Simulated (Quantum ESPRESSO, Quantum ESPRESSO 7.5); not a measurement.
# 2H-WTe2, 1 layer: vacuum convergence

Wanted: the cheapest sound input for 2H-WTe2, 1 layer, from a series that sets result against time.

Calculated with Quantum ESPRESSO 7.5; plane-wave DFT, PBE, PseudoDojo norm-conserving pseudopotentials.

## Step 1: Starting point

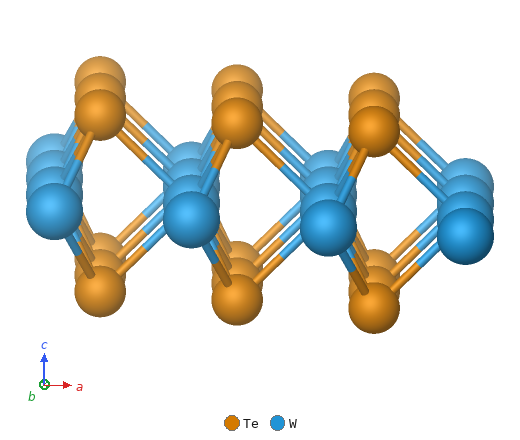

Start, viewed nearly edge on; tellurium orange, tungsten blue. 3×3×1 cells are drawn. Bonds to atoms that aren't drawn are left out. Some periodic images of atoms are drawn too.

The cell holds 3 atoms: 2 Te and 1 W. Its edges and angles: a = 3.550 Å, b = 3.550 Å, c = 27.984 Å, α = 90.0°, β = 90.0°, γ = 120.0°. It derives from WTe2. Vacuum lies along c.

## Step 2: Ground state: 24 Å of vacuum

The first run is the reference of the series.

File c0.in:

```
&control
  prefix = 'c0'
  outdir = './out'
  pseudo_dir = './pseudo'
  calculation = 'scf'
  tprnfor = .true.
/
&system
  ibrav = 0
  nat = 3
  ntyp = 2
  ecutwfc = 68
  ecutrho = 272
  occupations = 'smearing'
  smearing = 'fd'
  degauss = 0.004
/
&electrons
  conv_thr = 1e-07
  mixing_beta = 0.4
  electron_maxstep = 120
  mixing_mode = 'local-TF'
/
ATOMIC_SPECIES
  Te  127.6000  Te.dojo-sr-pbe-0.4.1-standard.upf
  W   183.8400  W.dojo-sr-pbe-0.4.1-standard.upf
CELL_PARAMETERS angstrom
  3.55000000000000 0.00000000000000 0.00000000000000
  -1.77500000000000 3.07439018343476 0.00000000000000
  0.00000000000000 0.00000000000000 27.98363184376602
ATOMIC_POSITIONS crystal
  Te  0.333333333333 0.666666666667 0.428822108117
  W   0.000000000000 0.000000000000 0.500000000000
  Te  0.333333333333 0.666666666667 0.571177891883
K_POINTS automatic
  12 12 1 0 0 0
```

Command:

```bash
> OMP_NUM_THREADS=1 mpirun -n 4 pw.x -nk 4 -in c0.in > c0.out
```

The log of the run:

```text
Program PWSCF v.7.5 starts
[citation notice left out]

     Parallel version (MPI & OpenMP), running on       4 processor cores
     Number of MPI processes:                 4
     Threads/MPI process:                     1

     MPI processes distributed on     1 nodes
[...]
Current dimensions of program PWSCF are:
     Max number of different atomic species (ntypx) = 10
     Max number of k-points (npk) =  40000
     Max angular momentum in pseudopotentials (lmaxx) =  4
     Message from routine setup:
     using ibrav=0 with symmetry is DISCOURAGED, use correct ibrav instead

     K-points division:     npool     =       4
     Subspace diagonalization in iterative solution of the eigenvalue problem:
     a serial algorithm will be used

     G-vector sticks info
     --------------------
     sticks:   dense  smooth     PW     G-vecs:    dense   smooth      PW
     Sum         847     847    253               156487   156487   24377

     Using Slab Decomposition

     bravais-lattice index     =            0
     lattice parameter (alat)  =       6.7085  a.u.
     unit-cell volume          =    2061.0476 (a.u.)^3
     number of atoms/cell      =            3
     number of atomic types    =            2
     number of electrons       =        46.00
     number of Kohn-Sham states=           28
     kinetic-energy cutoff     =      68.0000  Ry
     charge density cutoff     =     272.0000  Ry
     scf convergence threshold =      1.0E-07
     mixing beta               =       0.4000
     number of iterations used =            8  local-TF  mixing
     Exchange-correlation= PBE
                           (   1   4   3   4   0   0   0)

     celldm(1)=   6.708528  celldm(2)=   0.000000  celldm(3)=   0.000000
     celldm(4)=   0.000000  celldm(5)=   0.000000  celldm(6)=   0.000000

     crystal axes: (cart. coord. in units of alat)
               a(1) = (   1.000000   0.000000   0.000000 )
               a(2) = (  -0.500000   0.866025   0.000000 )
               a(3) = (   0.000000   0.000000   7.882713 )

     reciprocal axes: (cart. coord. in units 2 pi/alat)
               b(1) = (  1.000000  0.577350 -0.000000 )
               b(2) = (  0.000000  1.154701  0.000000 )
               b(3) = (  0.000000 -0.000000  0.126860 )

     PseudoPot. # 1 for Te read from file:
     ./pseudo/Te.dojo-sr-pbe-0.4.1-standard.upf
     Pseudo is Norm-conserving + core correction, Zval = 16.0
     Generated using ONCVPSP code by D. R. Hamann
     Using radial grid of 1294 points,  6 beta functions with:
                l(1) =   0
                l(2) =   0
                l(3) =   1
                l(4) =   1
                l(5) =   2
                l(6) =   2

     PseudoPot. # 2 for W  read from file:
     ./pseudo/W.dojo-sr-pbe-0.4.1-standard.upf
     Pseudo is Norm-conserving + core correction, Zval = 14.0
     Generated using ONCVPSP code by D. R. Hamann
     Using radial grid of 1396 points,  8 beta functions with:
                l(1) =   0
                l(2) =   0
                l(3) =   1
                l(4) =   1
                l(5) =   2
                l(6) =   2
                l(7) =   3
                l(8) =   3

     atomic species   valence    mass     pseudopotential
     Te               16.00   127.60000     Te( 1.00)
     W                14.00   183.84000     W ( 1.00)

     12 Sym. Ops. (no inversion) found

   Cartesian axes

     site n.     atom                  positions (alat units)
         1        Te     tau(   1) = (  -0.0000000   0.5773503   3.3802817  )
         2        W      tau(   2) = (   0.0000000   0.0000000   3.9413566  )
         3        Te     tau(   3) = (  -0.0000000   0.5773503   4.5024315  )

     number of k points=    19  Fermi-Dirac smearing, width (Ry)=  0.0040
                       cart. coord. in units 2pi/alat
        k(    1) = (   0.0000000   0.0000000   0.0000000), wk =   0.0138889
        k(    2) = (   0.0000000   0.0962250   0.0000000), wk =   0.0833333
        k(    3) = (   0.0000000   0.1924501   0.0000000), wk =   0.0833333
        k(    4) = (   0.0000000   0.2886751   0.0000000), wk =   0.0833333
        k(    5) = (   0.0000000   0.3849002   0.0000000), wk =   0.0833333
        k(    6) = (   0.0000000   0.4811252   0.0000000), wk =   0.0833333
        k(    7) = (   0.0000000  -0.5773503   0.0000000), wk =   0.0416667
        k(    8) = (   0.0833333   0.1443376   0.0000000), wk =   0.0833333
        k(    9) = (   0.0833333   0.2405626   0.0000000), wk =   0.1666667
        k(   10) = (   0.0833333   0.3367877   0.0000000), wk =   0.1666667
[...]
k(   19) = (   0.3333333   0.5773503   0.0000000), wk =   0.0277778

     Dense  grid:   156487 G-vectors     FFT dimensions: (  36,  36, 288)

     Estimated max dynamical RAM per process >     239.43 MB

     Estimated total dynamical RAM >     843.09 MB

     Initial potential from superposition of free atoms

     starting charge      45.9991, renormalised to      46.0000

     negative rho (up, down):  1.331E-04 0.000E+00
     Starting wfcs are   28 randomized atomic wfcs

     total cpu time spent up to now is        3.8 secs

     per-process dynamical memory:   137.4 Mb

     Self-consistent Calculation

     iteration #  1     ecut=    68.00 Ry     beta= 0.40
     Davidson diagonalization with overlap
     ethr =  1.00E-02,  avg # of iterations =  3.2

     Threshold (ethr) on eigenvalues was too large:
     Diagonalizing with lowered threshold

     Davidson diagonalization with overlap
     ethr =  2.34E-04,  avg # of iterations =  3.7

     negative rho (up, down):  5.398E-07 0.000E+00

     total cpu time spent up to now is       16.2 secs

     total energy              =    -571.13658971 Ry
     estimated scf accuracy    <       0.13651606 Ry

     iteration #  2     ecut=    68.00 Ry     beta= 0.40
[...]
total energy              =    -571.11705494 Ry
     estimated scf accuracy    <       0.07479920 Ry

     iteration #  3     ecut=    68.00 Ry     beta= 0.40
[...]
total energy              =    -571.12367545 Ry
     estimated scf accuracy    <       0.00514404 Ry

     iteration #  4     ecut=    68.00 Ry     beta= 0.40
[...]
total energy              =    -571.12352655 Ry
     estimated scf accuracy    <       0.00331809 Ry

     iteration #  5     ecut=    68.00 Ry     beta= 0.40
[...]
total energy              =    -571.12319993 Ry
     estimated scf accuracy    <       0.00170137 Ry

     iteration #  6     ecut=    68.00 Ry     beta= 0.40
[...]
total energy              =    -571.12326969 Ry
     estimated scf accuracy    <       0.00069159 Ry

     iteration #  7     ecut=    68.00 Ry     beta= 0.40
[...]
negative rho (up, down):  9.048E-04 0.000E+00

[...]
total energy              =    -571.12322189 Ry
     estimated scf accuracy    <       0.00060830 Ry

     iteration #  8     ecut=    68.00 Ry     beta= 0.40
[...]
negative rho (up, down):  2.482E-03 0.000E+00

[...]
total energy              =    -571.12316287 Ry
     estimated scf accuracy    <       0.00051161 Ry

     iteration #  9     ecut=    68.00 Ry     beta= 0.40
[...]
negative rho (up, down):  5.331E-03 0.000E+00

[...]
total energy              =    -571.12320058 Ry
     estimated scf accuracy    <       0.00027192 Ry

     iteration # 10     ecut=    68.00 Ry     beta= 0.40
[...]
negative rho (up, down):  2.655E-03 0.000E+00

[...]
total energy              =    -571.12316931 Ry
     estimated scf accuracy    <       0.00006170 Ry

     iteration # 11     ecut=    68.00 Ry     beta= 0.40
[...]
negative rho (up, down):  1.271E-03 0.000E+00

[...]
total energy              =    -571.12317951 Ry
     estimated scf accuracy    <       0.00002032 Ry

     iteration # 12     ecut=    68.00 Ry     beta= 0.40
[...]
negative rho (up, down):  2.900E-04 0.000E+00

[...]
total energy              =    -571.12318162 Ry
     estimated scf accuracy    <       0.00000339 Ry

     iteration # 13     ecut=    68.00 Ry     beta= 0.40
[...]
negative rho (up, down):  7.736E-05 0.000E+00

[...]
total energy              =    -571.12318128 Ry
     estimated scf accuracy    <       0.00000067 Ry

     iteration # 14     ecut=    68.00 Ry     beta= 0.40
[...]
End of self-consistent calculation

          k = 0.0000 0.0000 0.0000 ( 19489 PWs)   bands (ev):

   -74.3757 -38.5471 -38.4521 -38.4521 -36.8566 -36.8566 -36.8533 -36.8533
   -36.8135 -36.8135 -36.8115 -36.8092 -36.8092 -36.8087 -12.8106 -12.0652
    -5.6196  -2.5879  -1.3787  -1.3787  -1.0082  -0.6355  -0.6355   2.7203
     2.7203   2.7838   2.7838   3.3634

          k = 0.0000 0.0962 0.0000 ( 19493 PWs)   bands (ev):

   -74.3755 -38.5471 -38.4577 -38.4536 -36.8562 -36.8554 -36.8535 -36.8522
   -36.8137 -36.8134 -36.8112 -36.8093 -36.8091 -36.8080 -12.7144 -11.9932
    -5.5005  -2.6258  -1.6485  -1.3003  -0.9803  -0.7744  -0.7534   2.1764
     2.3329   2.6099   2.7923   3.6159

          k = 0.0000 0.1925 0.0000 ( 19445 PWs)   bands (ev):

   -74.3750 -38.5472 -38.4732 -38.4579 -36.8553 -36.8541 -36.8519 -36.8492
   -36.8141 -36.8125 -36.8122 -36.8086 -36.8076 -36.8061 -12.4339 -11.7838
    -5.1599  -2.7596  -2.3713  -1.2174  -1.1097  -1.0844  -0.9655   1.3688
     1.8683   2.2191   2.9360   3.9186

          k = 0.0000 0.2887 0.0000 ( 19479 PWs)   bands (ev):

   -74.3743 -38.5473 -38.4943 -38.4637 -36.8552 -36.8542 -36.8473 -36.8451
   -36.8146 -36.8144 -36.8111 -36.8081 -36.8045 -36.8034 -11.9970 -11.4610
    -4.6688  -3.3633  -3.1334  -1.8613  -1.4968  -1.0905  -0.7957   0.9962
     1.8409   1.8778   3.0461   4.2094

          k = 0.0000 0.3849 0.0000 ( 19523 PWs)   bands (ev):

   -74.3736 -38.5474 -38.5154 -38.4694 -36.8564 -36.8535 -36.8428 -36.8411
   -36.8167 -36.8151 -36.8095 -36.8076 -36.8012 -36.8006 -11.4660 -11.0784
    -4.6192  -3.9336  -3.8775  -2.1786  -1.8302  -1.2571  -0.5450   1.0983
     1.6406   2.1935   3.0930   4.0748

          k = 0.0000 0.4811 0.0000 ( 19562 PWs)   bands (ev):

   -74.3730 -38.5474 -38.5307 -38.4737 -36.8573 -36.8532 -36.8394 -36.8380
   -36.8184 -36.8154 -36.8082 -36.8072 -36.7986 -36.7986 -10.9747 -10.7403
    -5.4211  -4.5816  -3.6016  -2.2644  -2.0498  -1.2210  -0.4198   1.3905
     1.6411   2.5579   3.1007   3.2171

[...]
the Fermi energy is     0.2882 ev

!    total energy              =    -571.12318116 Ry
     estimated scf accuracy    <       0.00000002 Ry
     smearing contrib. (-TS)   =      -0.00000138 Ry
     internal energy E=F+TS    =    -571.12317977 Ry

     The total energy is F=E-TS. E is the sum of the following terms:
     one-electron contribution =   -3909.13582869 Ry
     hartree contribution      =    1951.93651119 Ry
     xc contribution           =    -131.49466688 Ry
     ewald contribution        =    1517.57080460 Ry

     convergence has been achieved in  14 iterations

     Forces acting on atoms (cartesian axes, Ry/au):

     atom    1 type  1   force =    -0.00000000    0.00000000    0.07454624
     atom    2 type  2   force =    -0.00000000    0.00000000    0.00000000
     atom    3 type  1   force =    -0.00000000    0.00000000   -0.07454624

     Total force =     0.105424     Total SCF correction =     0.000556

[...]
=------------------------------------------------------------------------------=
   JOB DONE.
=------------------------------------------------------------------------------=
```

Run time: 99 s. Hardware: 4 MPI ranks of Intel Xeon Platinum 8259CL at 2.50GHz (Skylake/Cascade Lake), shared host; peak memory 0.87 GiB.

This step gave:

| Item | Value |
| --- | --- |
| free energy | -7770.5267 eV |
| Fermi energy | 0.2882 eV |
| valence top, on the run's zero | -0.1350 eV |
| conduction bottom, on the run's zero | 0.7804 eV |
| gap by band count | 0.9154 eV |

The program's own clock; routines nest. Time by routine:

```
     routine  wall time (s)  calls
       PWSCF          98.12      1
   electrons          93.59      1
     c_bands          61.01     15
     cegterg          53.06     75
       h_psi          46.67    412
    vloc_psi          41.19    412
        fftw          40.07  12228
     mix_rho          18.74     15
    sum_band          10.99     15
        ffts           7.31   1410
    init_run            3.7      1
      calbec           2.95    432
h_psi:calbec           2.71    412
   init_us_2           2.44    160
```

The run needed 14 iterations to bring the estimated error under 1e-07 Ry; the largest force on any atom, held or free, is 1.92 eV/Å, so this geometry is far from relaxed and its levels are not those of the real material.

## Step 3: Potential by pp.x

plot_num = 11 writes the bare and Hartree potential. It leaves out exchange and correlation, which fade slowly, so it flattens close to the surface.

File c0.pot.in:

```
&inputpp
  prefix = 'c0'
  outdir = './out'
  filplot = 'c0.pot.dat'
  plot_num = 11
/
```

Command:

```bash
> OMP_NUM_THREADS=1 mpirun -n 4 pp.x -in c0.pot.in > c0.pot.out
```

The log of the run:

```text
[banner, memory and clock lines left out]
Program POST-PROC v.7.5 starts

          URL

     ./out/c0.save/

     IMPORTANT: XC functional enforced from input :
     Exchange-correlation= PBE
                           (   1   4   3   4   0   0   0)
     Any further DFT definition will be discarded
     Please, verify this is what you really want

     Calling punch_plot, plot_num =  11
     Writing data to file  c0.pot.dat
     Message from routine chdens:
     namelist plot not found or invalid, exiting
```

Run time: 1.7 s. Hardware: 4 MPI ranks; peak memory 0.09 GiB.

This step gave:

| Quantity | Value |
| --- | --- |
| potential in the middle of the vacuum, over the valence top | 4.468 eV |

Electrostatic potential energy of an electron; zero at the highest filled level of the SCF mesh. Table of potential energy, planar mean by z:

```
z (Å)  potential energy, planar mean (eV)
    0                                4.47
    2                                4.47
    4                                4.47
    6                                4.47
    8                                4.47
   10                                4.23
   12                               -15.4
   14                               -28.5
   16                               -15.4
   18                                4.24
   20                                4.47
   22                                4.47
   24                                4.47
   26                                4.47
```

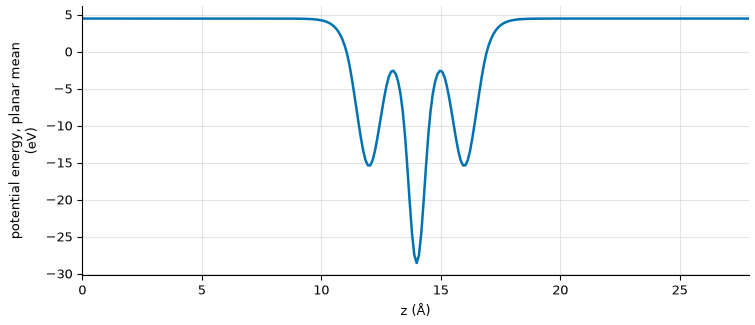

Potential energy, planar mean, plotted against z.

Inside the slab this potential holds the local part of the pseudopotentials, which can be repulsive at the nuclei; only its value in the vacuum has a meaning of its own.

## Step 4: Self-consistent run: 18 Å of vacuum

c2.in, as its differences from the input of step 2:

```diff
@@ -1,3 +1,3 @@
 &control
-  prefix = 'c0'
+  prefix = 'c2'
   outdir = './out'
@@ -29,7 +29,7 @@
   -1.77500000000000 3.07439018343476 0.00000000000000
-  0.00000000000000 0.00000000000000 27.98363184376602
+  0.00000000000000 0.00000000000000 21.98363184376602
 ATOMIC_POSITIONS crystal
-  Te  0.333333333333 0.666666666667 0.428822108117
+  Te  0.333333333333 0.666666666667 0.409395502252
   W   0.000000000000 0.000000000000 0.500000000000
-  Te  0.333333333333 0.666666666667 0.571177891883
+  Te  0.333333333333 0.666666666667 0.590604497748
 K_POINTS automatic
```

Command:

```bash
> OMP_NUM_THREADS=1 mpirun -n 4 pw.x -nk 4 -in c2.in > c2.out
```

The log of the run:

```text
[banner, memory and clock lines left out]
Program PWSCF v.7.5 starts
[...]
Message from routine setup:
[...]
number of electrons       =        46.00
     number of Kohn-Sham states=           28
     kinetic-energy cutoff     =      68.0000  Ry
     charge density cutoff     =     272.0000  Ry
[...]
number of k points=    19  Fermi-Dirac smearing, width (Ry)=  0.0040
[...]
Dense  grid:   123045 G-vectors     FFT dimensions: (  36,  36, 225)
[...]
negative rho (up, down):  9.123E-05 0.000E+00
     Starting wfcs are   28 randomized atomic wfcs
[...]
negative rho (up, down):  3.920E-08 0.000E+00
[...]
estimated scf accuracy    <       0.13681019 Ry
[...]
estimated scf accuracy    <       0.07491022 Ry
[...]
estimated scf accuracy    <       0.00517234 Ry
[...]
estimated scf accuracy    <       0.00326134 Ry
[...]
estimated scf accuracy    <       0.00165480 Ry
[...]
estimated scf accuracy    <       0.00057993 Ry
[...]
negative rho (up, down):  7.092E-04 0.000E+00
[...]
estimated scf accuracy    <       0.00047654 Ry
[...]
negative rho (up, down):  1.582E-03 0.000E+00
[...]
estimated scf accuracy    <       0.00033584 Ry
[...]
negative rho (up, down):  1.661E-03 0.000E+00
[...]
estimated scf accuracy    <       0.00014518 Ry
[...]
negative rho (up, down):  4.394E-04 0.000E+00
[...]
estimated scf accuracy    <       0.00001105 Ry
[...]
negative rho (up, down):  5.580E-05 0.000E+00
[...]
estimated scf accuracy    <       0.00000161 Ry
[...]
negative rho (up, down):  1.614E-05 0.000E+00
[...]
estimated scf accuracy    <       0.00000036 Ry
[...]
the Fermi energy is     1.4691 ev
!    total energy              =    -571.12317604 Ry
     estimated scf accuracy    <       0.00000006 Ry
     smearing contrib. (-TS)   =      -0.00000138 Ry
     internal energy E=F+TS    =    -571.12317465 Ry
[...]
one-electron contribution =   -2693.28806699 Ry
     hartree contribution      =    1346.01343825 Ry
     xc contribution           =    -131.49495631 Ry
     ewald contribution        =     907.64641039 Ry
     convergence has been achieved in  13 iterations
[...]
Total force =     0.105280     Total SCF correction =     0.000139
[...]
```

Wall time 69 s (4 MPI ranks); peak memory 0.73 GiB.

This step gave:

| Quantity | Value |
| --- | --- |
| Fermi energy | 1.469 eV |
| valence top, on the run's zero | 1.046 eV |
| conduction bottom, on the run's zero | 1.961 eV |
| gap by band count | 0.9155 eV |

The program's own clock; routines nest. Time by routine:

```csv
routine,wall time (s),calls
PWSCF,67.88,1
electrons,64.89,1
c_bands,42.28,14
cegterg,37.25,70
h_psi,32.22,381
vloc_psi,28.18,381
fftw,27.81,11530
mix_rho,12.76,14
sum_band,7.85,14
ffts,5.37,1218
init_run,2.34,1
calbec,2.18,401
h_psi:calbec,1.99,381
v_of_rho,1.8,14
```

## Step 5: Potential by pp.x

File c2.pot.in:

```
&inputpp
  prefix = 'c2'
  outdir = './out'
  filplot = 'c2.pot.dat'
  plot_num = 11
/
```

Command:

```bash
> OMP_NUM_THREADS=1 mpirun -n 4 pp.x -in c2.pot.in > c2.pot.out
```

Elapsed: 1.3 s, on 4 MPI ranks; peak memory 0.12 GiB; 4.5 s of CPU time.

This step gave:

```
potential in the middle of the vacuum, over the valence top : 4.470 eV
```

Counted from each run's own zero (the valence top), the vacuum level differs from the first run's by +2 meV.

[end of part 1 of 2]

[Logs are printed without paths, hosts, clocks, repeated set-up lines and the standing remarks that a program may print on its own settings, such as how far it seeks lower states.]

[Hosts, paths, dates, database ids (printed as entryN), source tags and the programs' standing remarks are cut or masked in the printed files.]

[Maps of the electrostatic potential energy from the unnamed code leave out the sawtooth potential of an applied field or a dipole correction, so their vacuum need not be flat; planar profiles and work functions include it.]
